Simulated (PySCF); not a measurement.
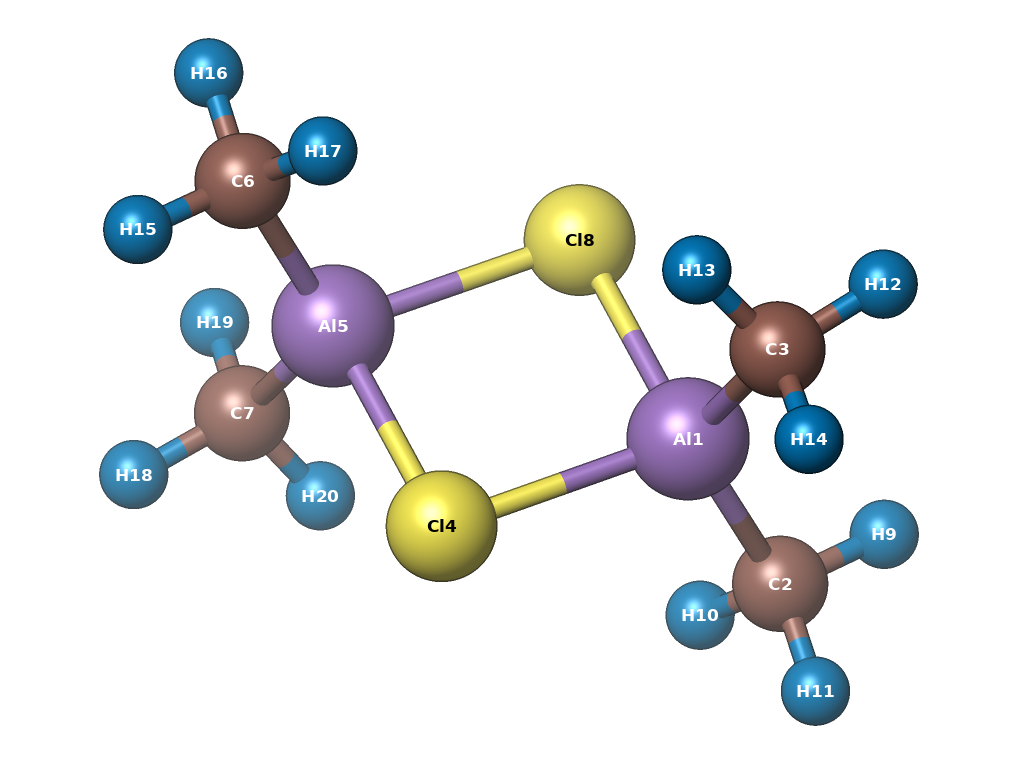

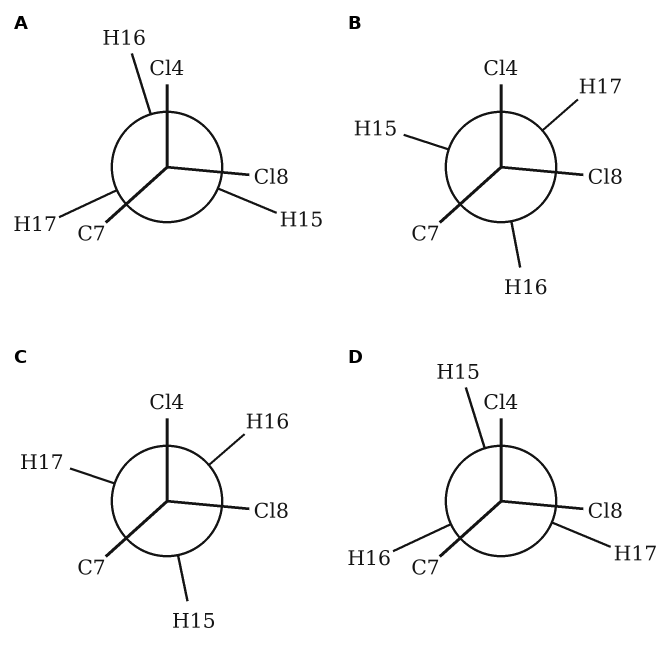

Atoms fade into the background with distance from the viewer. Bonds that would overlap in a projection are set slightly apart. The computed structure is the end point of a PBE0-D3(BJ)/def2-SVP optimisation. No frequency run is at hand to confirm it as a minimum.

### Which Newman projection shows the view along Al5–C6, with Al5 in front?

B. The torsion angle Cl4–Al5–C6–H15 is −72°, synclinal (gauche).

Cost: the PBE0-D3(BJ)/def2-SVP geometry optimisation behind this (20 atoms in its input) took 2.4 min of wall time on 2 threads of AMD EPYC 9R45, with a peak memory of 0.96 GiB. The host was shared with other jobs.
